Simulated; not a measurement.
**WS2 (R3m): how far a G0W0 gap depends on its settings**

How well converged is a G0W0 gap of WS2 in the 3R-MoS2-type structure?

Program: an electronic-structure code. G0W0, plane waves. Calculated at 0 K for a non-magnetic cell.

## (1) The system as given

The cell was relaxed beforehand with r2SCAN+rVV10.

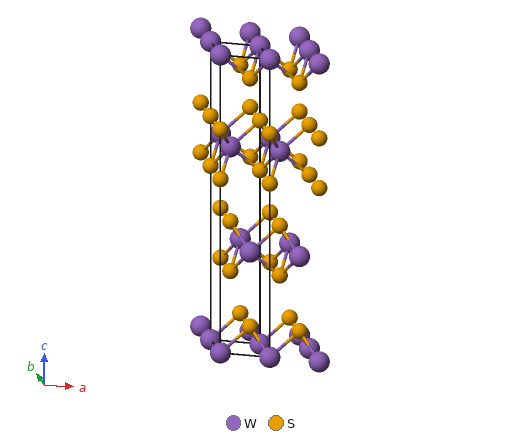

The cell seen slightly off an axis (tungsten purple, sulfur amber). 2×2×1 conventional cells are drawn.

Structure file:

```cif
data_structure
_symmetry_space_group_name_H-M 'R3m:H'
_symmetry_Int_Tables_number 160
_cell_length_a 3.1718
_cell_length_b 3.1718
_cell_length_c 18.7124
_cell_angle_alpha 90.000
_cell_angle_beta 90.000
_cell_angle_gamma 120.000
_cell_volume 163.03
loop_
_atom_site_label
_atom_site_type_symbol
_atom_site_symmetry_multiplicity
_atom_site_Wyckoff_symbol
_atom_site_fract_x
_atom_site_fract_y
_atom_site_fract_z
_atom_site_occupancy
W1 W 3 a 0.66667 0.33333 0.33332 1
S1 S 3 a 0.33333 0.66667 0.08346 1
S2 S 3 a 0.00000 0.00000 0.24988 1
```

## (2) 88 empty bands, 80 eV

Contents of input.yaml:

```yaml
crystal:
  lattice:
    - [1.585886693, 0.9156121092, 6.2374696033]
    - [-1.585886693, 0.9156121092, 6.2374696033]
    - [0.0, -1.8312242183, 6.2374696033]
  atoms:
    - { symbol: W, position: [-1.15684e-05, -1.15684e-05, -1.15684e-05] }
    - { symbol: S, position: [0.4167981707, 0.4167981707, 0.4167981707] }
    - { symbol: S, position: [0.2498800644, 0.2498800644, 0.2498800644] }
kpoints:
  mp_grid: { grid: [6, 6, 6] }
hamiltonian:
  xc: pbe
scf:
  occupations: { method: fixed }
gw:
  n_empty_bands: 88
  ecut_chi: 80
  qp_bands: [v2, c2]
  qp_kpoints: band_edges
  screening: { model: contour_deformation }
```

On the command line:

```bash
dft run input.yaml --threads 2 --pin off --max-ram 3686MiB --backend cpu --events-out ev --progress --plain --runs-dir out
```

The log of the run:

```text
Warning: RAYON_NUM_THREADS=2 ignored (pool sized by the plan → 2); use --threads N
Engine: dft, aarch64-unknown-linux-gnu
Pseudopotentials: kind: paw
Pseudopotential: W, paw, valence charge 14, recommended cutoff 420 eV (normal), W.paw
Pseudopotential: S, paw, valence charge 6, recommended cutoff 420 eV (normal), S.paw
Functional definition: PBE
  parameter kappa = 0.804
  parameter beta = 0.06672455060314922
  exchange = pbe_x(kappa = kappa, mu = beta*pi^2/3)
  correlation = pbe_c(beta = beta)
Crystal: 3 atoms, lattice volume = 54.343 Å³
Basis set: ecut = 420 eV, 1041 PW (Γ)
Bands: 17, of which v1, the nominal top of the filled ones, is band 13 counted from 1 (12 counted from 0)
Symmetry: 6 space group operations
Space group: R3m (ITA 160), of the structure as read, at distance tolerance 3.8e-5 Å
k-points: 32 of 216 (time reversal used)
Non-local potential: W, projectors of the file, l = 0: 3, l = 1: 2, l = 2: 2, l = 3: 1
Non-local potential: S, projectors of the file, l = 0: 2, l = 1: 2, l = 2: 2
PAW form: soft (Blöchl's): semilocal exchange-correlation on the pseudo side does not see the compensation charge
PAW one-centre angular grid: W, 590 points (default); XC on 64 Gauss nodes
PAW one-centre angular grid: S, 110 points (default); XC on 64 Gauss nodes
Initial density: superposition of atomic densities (neutral atoms: chi_scale 0, normalization atom), corrected by the library's trained network
Initial wavefunctions: pseudopotential atomic-orbital guess
Functional: x = pbe(κ = 0.804, μ = 0.2195149727645171), c = pbe(β = 0.06672455060314922)
SCF iter   1: F=—  HF=-12191.385848 eV  |F-HF|=—  |Δ(HF+E_count)|=         —  Δρ=5.20e-3  dr2=8.50e-3  ethr=1.77e-3  ⟨swp⟩=5.0  Hψ=2712  notcnv=0  defer=45
preconditioner: auto → none  [insulator: Δε(μ)=1.076 eV  Ē_g=8.795 eV  n_scr=16 (ndim 8)  ℏωp=21.4 eV  f_vac=0.020  ε∞_Penn≈6.9]
SCF iter   2: F=—  HF=-12191.390692 eV  |F-HF|=—  |Δ(HF+E_count)|=   4.84e-3  Δρ=3.75e-3  dr2=1.60e-2  ethr=3.27e-5  ⟨swp⟩=2.7  Hψ=1098  notcnv=0  defer=64
SCF iter   3: F=—  HF=-12191.389435 eV  |F-HF|=—  |Δ(HF+E_count)|=   1.26e-3  Δρ=2.17e-3  dr2=2.82e-3  ethr=3.27e-5  ⟨swp⟩=2.5  Hψ=848  notcnv=0  defer=64
SCF iter   4: F=—  HF=-12191.390165 eV  |F-HF|=—  |Δ(HF+E_count)|=   7.30e-4  Δρ=7.43e-4  dr2=1.52e-4  ethr=1.08e-5  ⟨swp⟩=2.0  Hψ=770  notcnv=0  defer=64
SCF iter   5: F=—  HF=-12191.390319 eV  |F-HF|=—  |Δ(HF+E_count)|=   1.54e-4  Δρ=1.92e-4  dr2=2.74e-5  ethr=5.86e-7  ⟨swp⟩=2.0  Hψ=823  notcnv=0  defer=59
SCF iter   6: F=—  HF=-12191.390324 eV  |F-HF|=—  |Δ(HF+E_count)|=   4.61e-6  Δρ=6.49e-5  dr2=1.56e-6  ethr=1.06e-7  ⟨swp⟩=2.1  Hψ=747  notcnv=0
SCF iter   7: F=—  HF=-12191.390325 eV  |F-HF|=—  |Δ(HF+E_count)|=   1.37e-6  Δρ=1.51e-5  dr2=1.56e-7  ethr=5.98e-9  ⟨swp⟩=2.0  Hψ=829  notcnv=0
SCF iter   8: F=-12191.390326 eV  HF=-12191.390326 eV  |F-HF|=1.27e-8  |Δ(HF+E_count)|=   1.09e-7  Δρ=3.63e-6  dr2=3.58e-9  ethr=3.85e-10  ⟨swp⟩=5.0  Hψ=1817  notcnv=0
SCF 1 converged in 8 iterations: F = -12191.390326 eV  dr2 = 3.58e-9
NSCF: frozen V_eff on 32 k-points
G₀W₀ screening: q 1/32
G₀W₀ screening: q 2/32 (q-point 6)
G₀W₀ screening: q 3/32 (q-point 7)
G₀W₀ screening: q 4/32 (q-point 8)
G₀W₀ screening: q 5/32 (q-point 11)
G₀W₀ screening: q 6/32 (q-point 20)
G₀W₀ screening: q 7/32 (q-point 21)
G₀W₀ screening: q 8/32 (q-point 22)
G₀W₀ screening: q 9/32 (q-point 24)
G₀W₀ screening: q 10/32 (q-point 2)
G₀W₀ screening: q 11/32 (q-point 3)
G₀W₀ screening: q 12/32 (q-point 5)
G₀W₀ screening: q 13/32 (q-point 9)
G₀W₀ screening: q 14/32 (q-point 10)
G₀W₀ screening: q 15/32 (q-point 12)
G₀W₀ screening: q 16/32 (q-point 15)
G₀W₀ screening: q 17/32 (q-point 16)
G₀W₀ screening: q 18/32 (q-point 17)
G₀W₀ screening: q 19/32 (q-point 18)
G₀W₀ screening: q 20/32 (q-point 19)
G₀W₀ screening: q 21/32 (q-point 23)
G₀W₀ screening: q 22/32 (q-point 25)
G₀W₀ screening: q 23/32 (q-point 26)
G₀W₀ screening: q 24/32 (q-point 28)
G₀W₀ screening: q 25/32 (q-point 29)
G₀W₀ screening: q 26/32 (q-point 30)
G₀W₀ screening: q 27/32 (q-point 31)
G₀W₀ screening: q 28/32 (q-point 4)
G₀W₀ screening: q 29/32 (q-point 13)
G₀W₀ screening: q 30/32 (q-point 14)
G₀W₀ screening: q 31/32 (q-point 27)
G₀W₀ screening: q 32/32
G₀W₀ self-energy: k 1/14
G₀W₀ self-energy: k 2/14
G₀W₀ self-energy: k 3/14
G₀W₀ self-energy: k 4/14
G₀W₀ self-energy: k 5/14
G₀W₀ self-energy: k 6/14
G₀W₀ self-energy: k 7/14
G₀W₀ self-energy: k 8/14
G₀W₀ self-energy: k 9/14
G₀W₀ self-energy: k 10/14
G₀W₀ self-energy: k 11/14
G₀W₀ self-energy: k 12/14
G₀W₀ self-energy: k 13/14
G₀W₀ self-energy: k 14/14
NSCF: frozen V_eff on 1 k-points
NSCF: frozen V_eff on 1 k-points
NSCF: frozen V_eff on 1 k-points
SCF converged after 8 iterations
Free energy (F): -12191.390326 eV
Harris-Foulkes:  -12191.390326 eV  (|F-HF|=1.27e-8)
Internal energy: -12191.390326 eV  (E = F + TS)
E sigma→0 (E₀):  -12191.390326 eV
Fermi energy:    11.395487 eV
--- Per-component energies (eV) ---
  E_band       = -195.199439
  E_kinetic    = 666.878984
  E_local      = -1812.948944  (includes V_loc(G=0)·N_el)
  E_nonlocal   = 57.389553
  E_hartree    = 721.985924
  E_xc         = -462.400584
  E_vxc        = -415.363915  (∫ρ·V_xc dr)
  E_paw        = -9763.162593  (= ΣΔE_a)
  E_vpaw       = -135.126876  (= ΣTr[D̂ρ^β])
  E_aug_tail   = -0.000061  (compensation charges beyond the density's cutoff)
  E_ewald      = -1599.132605
  E_smearing   = -0.000000  (= −TS)
  E_closure    = 0.000000  (closes the sum)
  Σ components = -12191.390326   (vs F -12191.390326, Δ=0.00e0)
--- Band table (eV; the first three rows and the last of 32) ---
  k-point 0: bands = ["-63.1764", "-27.4714", "-27.3041", "-27.3041", "-4.1956", "-2.2506", "3.8630", "7.8537", "7.8537", "9.0833", "9.0833", "9.8031", "10.2501", "13.6068", "13.6068", "13.8864", "13.8864"]
  k-point 1: bands = ["-63.1720", "-27.4553", "-27.3926", "-27.3247", "-3.7431", "-2.1194", "4.3993", "6.8650", "7.8539", "8.2884", "8.4704", "9.8468", "10.2066", "12.9480", "13.5692", "13.7600", "14.3046"]
  k-point 2: bands = ["-63.1631", "-27.5658", "-27.4229", "-27.3656", "-2.6726", "-1.8165", "4.7789", "5.9446", "6.3829", "7.5979", "9.1239", "9.1577", "9.4895", "13.1304", "13.4018", "14.7140", "15.1011"]
  k-point 31: bands = ["-63.1764", "-27.4715", "-27.3041", "-27.3041", "-4.0079", "-2.6138", "4.7855", "7.6893", "7.8397", "7.8397", "9.1123", "9.1123", "11.3955", "13.6842", "13.6842", "13.7698", "13.7698"]
--- G₀W₀: contour deformation, 7 samples at zero and on the imaginary axis and 2 off it, 216 q-points, 88 empty bands' worth ---
  eigenvalues of the whole cell's RPA ε∞ on this k-mesh (on a slab, of 1 + 4πα/V) = 5.5206, 14.3546, 14.3546; static W/v taken at q = 0 is 0.023193
  bands read: the sum over 101 bands ends inside a degenerate multiplet in 2 slots, whose members it reads at an even weight; the widest, k=13: bands 101 to 102 (counted from 1) at 1/2 each
  gw.qp_kpoints: band_edges: 14 of 32 stored k-points solved, in 1 pass; an edge of the gap read off the rows below is read off those points alone
    valence top: of the k-points left out ik 13 came nearest to being solved in a further pass, in band 13 (counted from 1, as in the quasiparticle table): it holds the edge there only if its correction is more favourable than any solved in that band by at least 0.578 eV; those differ by 0.227 eV
    conduction bottom: of the k-points left out ik 4 came nearest to being solved in a further pass, in band 14 (counted from 1, as in the quasiparticle table): it holds the edge there only if its correction is more favourable than any solved in that band by at least 0.545 eV; those differ by 0.207 eV
    ik  band        ε_KS         Σx   Σc(E_QP)       V_xc       Z   E_QP_lin       E_QP  E_QP is
     1    12      9.8468   -18.7048     2.2483   -16.2782  0.7558     9.6680     9.6685  root
     1    13     10.2066   -18.8692     1.3685   -17.4605  0.7526    10.1663    10.1663  root
     1    14     12.9480   -13.1693    -3.7046   -17.3217  0.7621    13.3990    13.3958  root
     1    15     13.5692   -14.2305    -3.8974   -18.6688  0.7478    14.1163    14.1100  root
     3    12      9.5385   -19.1427     2.2907   -16.7077  0.7559     9.3938     9.3942  root
     3    13      9.7212   -18.0019     1.6722   -16.1746  0.7568     9.5657     9.5661  root
     3    14     13.6555   -16.6701    -4.5301   -21.8158  0.7403    14.2803    14.2709  root
     3    15     13.9901   -15.0014    -4.5621   -20.0786  0.7369    14.5130    14.5053  root
     5    12      9.4752   -18.9380     2.4749   -16.2605  0.7514     9.2718     9.2726  root
     5    13      9.8780   -19.5298     1.4900   -18.0291  0.7489     9.8674     9.8674  root
     5    14     12.6581   -13.3167    -3.6340   -17.3892  0.7656    13.0995    13.0967  root
     5    15     13.4930   -14.6627    -4.2407   -19.4568  0.7503    14.0530    14.0463  root
     8    12      9.6258   -19.1462     2.4402   -16.5230  0.7522     9.4422     9.4428  root
     8    13      9.8738   -19.5364     1.4713   -18.0566  0.7488     9.8653     9.8653  root
     8    14     12.4741   -13.0018    -3.5544   -16.9642  0.7682    12.8845    12.8822  root
     8    15     13.5245   -14.8713    -4.2564   -19.6816  0.7470    14.0853    14.0783  root
     9    12      9.0714   -19.5521     2.3833   -17.0351  0.7484     8.9374     8.9377  root
     9    13      9.5804   -18.7338     1.6189   -17.0468  0.7481     9.5123     9.5124  root
     9    14     13.2842   -15.2918    -4.0938   -19.9512  0.7505    13.8563    13.8498  root
     9    15     13.3180   -13.9490    -4.0605   -18.4952  0.7553    13.8086    13.8037  root
    10    12      8.6290   -19.0942     2.8223   -16.0333  0.7366     8.3889     8.3903  root
    10    13     10.1527   -19.0106     1.2913   -17.6966  0.7560    10.1299    10.1300  root
    10    14     13.3289   -15.0400    -3.9312   -19.4752  0.7526    13.8380    13.8328  root
    10    15     14.0548   -15.7438    -4.7208   -21.0516  0.7353    14.6521    14.6417  root
    11    12      8.3595   -19.8204     2.9564   -16.6581  0.7258     8.1524     8.1536  root
    11    13     10.7398   -18.9582     0.7715   -18.2132  0.7603    10.7664    10.7664  root
    11    14     12.5780   -15.7139    -3.6095   -19.8463  0.7598    13.1050    13.1009  root
    11    15     14.0133   -12.2211    -4.3535   -17.0987  0.7611    14.5432    14.5373  root
    18    12      9.1832   -18.4345     2.4168   -15.7918  0.7503     8.9563     8.9573  root
    18    13     10.5570   -19.2462     1.2061   -18.0474  0.7554    10.5643    10.5643  root
    18    14     13.2991   -13.6856    -3.9116   -18.1080  0.7584    13.8148    13.8099  root
    18    15     13.4089   -14.0782    -3.7982   -18.4037  0.7515    13.9418    13.9362  root
    19    12      9.2717   -18.7643     2.5571   -15.9770  0.7510     9.0405     9.0415  root
    19    13      9.8620   -19.4860     1.5028   -17.9701  0.7487     9.8489     9.8489  root
    19    14     12.9594   -13.8092    -3.8195   -18.1234  0.7605    13.4583    13.4541  root
    19    15     13.5170   -14.2855    -4.2591   -19.1047  0.7565    14.0835    14.0771  root
    24    12      8.3618   -19.8203     2.9552   -16.6592  0.7259     8.1547     8.1558  root
    24    13     10.7406   -18.9630     0.7722   -18.2176  0.7603    10.7674    10.7674  root
    24    14     12.5780   -15.7132    -3.6095   -19.8456  0.7598    13.1050    13.1009  root
    24    15     13.9974   -12.1822    -4.3491   -17.0510  0.7614    14.5229    14.5171  root
    26    12      9.1051   -20.2670     1.9337   -18.2990  0.7536     9.0707     9.0707  root
    26    13     11.2551   -19.3176     0.8477   -18.5191  0.7585    11.3043    11.3043  root
    26    14     13.6581   -13.6843    -4.0191   -18.2989  0.7579    14.2604    14.2536  root
    26    15     13.6581   -13.6843    -4.0191   -18.2989  0.7579    14.2604    14.2536  root
    27    12      9.1073   -18.6290     2.4024   -16.0117  0.7515     8.8915     8.8924  root
    27    13     10.5786   -19.2018     1.1536   -18.0628  0.7556    10.5932    10.5932  root
    27    14     13.4037   -13.7793    -3.9793   -18.2906  0.7587    13.9411    13.9356  root
    27    15     13.4860   -14.1879    -3.8242   -18.5475  0.7500    14.0274    14.0215  root
    29    12      9.0306   -18.6219     2.4327   -15.9691  0.7509     8.8096     8.8104  root
    29    13     10.6084   -19.2458     1.1274   -18.1387  0.7556    10.6287    10.6287  root
    29    14     13.4108   -14.1042    -3.7862   -18.4186  0.7515    13.9446    13.9390  root
    29    15     13.5252   -13.8355    -4.1623   -18.5814  0.7631    14.1151    14.1087  root
    31    12      9.1123   -20.2715     1.9246   -18.3140  0.7538     9.0794     9.0794  root
    31    13     11.3955   -19.4664     0.7375   -18.8009  0.7584    11.4675    11.4675  root
    31    14     13.6842   -13.6641    -4.0373   -18.2966  0.7576    14.2863    14.2794  root
    31    15     13.6842   -13.6641    -4.0373   -18.2966  0.7576    14.2863    14.2794  root
```

It took 3.8 min on 2 threads of Arm Neoverse V2, shared host; peak memory 0.43 GiB.

With 88 empty bands and 80 eV for the screening, the 6×6×6 mesh shows 1.08 eV for PBE and 1.41 eV for the quasiparticles (+0.33 eV). The renormalisation factors Z of the two edge bands lie between 0.74 and 0.77.

[end of part 1 of 2]
